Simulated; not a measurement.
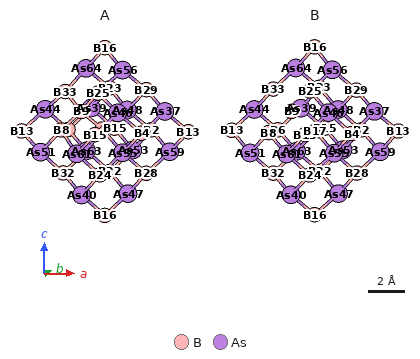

Two geometries of a defect cell of composition B33As31 (cell charge −1), drawn at one scale. One is the start of a relaxation, the other its converged end. Style: ball-and-stick. Shown: the atoms within 5.0 Å of the atom that moves most (axes of the cell of the calculation (origin shifted)), from a free direction.

Computed with DFT, PBEsol, PAW, plane waves. (plane-wave cutoff 420 eV; k-point mesh 1 × 1 × 1; mesh shifted by (0.25, 0.25, 0.25); collinear spin; atoms relaxed in a fixed cell; force threshold 0.03 eV/Å; at most 80 steps)

**Which of the two is the end point?**

Structure A is the relaxed one. After 6 geometry steps the energy has fallen by 2.034 eV per cell of the calculation. The largest force component goes from 1.8 to 0.027 eV/Å. The largest moves, 0.26 Å, are those of B17 and B33. B17 goes roughly along [−1 −1 1]. By element the largest moves are B 0.26 Å, As 0.10 Å. The cell doesn't change. Some distances before and after: B9–B33 2.088 → 1.803 Å, B8–B9 2.055 → 1.797 Å, B9–B25 2.080 → 1.886 Å, B33–As64 2.007 → 2.102 Å. Bond angles that change, for instance: B17–As63–B22 108.0° → 115.5°, As48–B17–As63 109.7° → 102.6°, B2–As48–B17 109.3° → 116.3°. The run took 11 s on 1 × NVIDIA GB300 Max-Q with 8 threads of Arm Neoverse-V2, peak memory 2 GiB.

Limits of the set-up: the cell is charged, on a uniform background, and energies carry no finite-size correction.
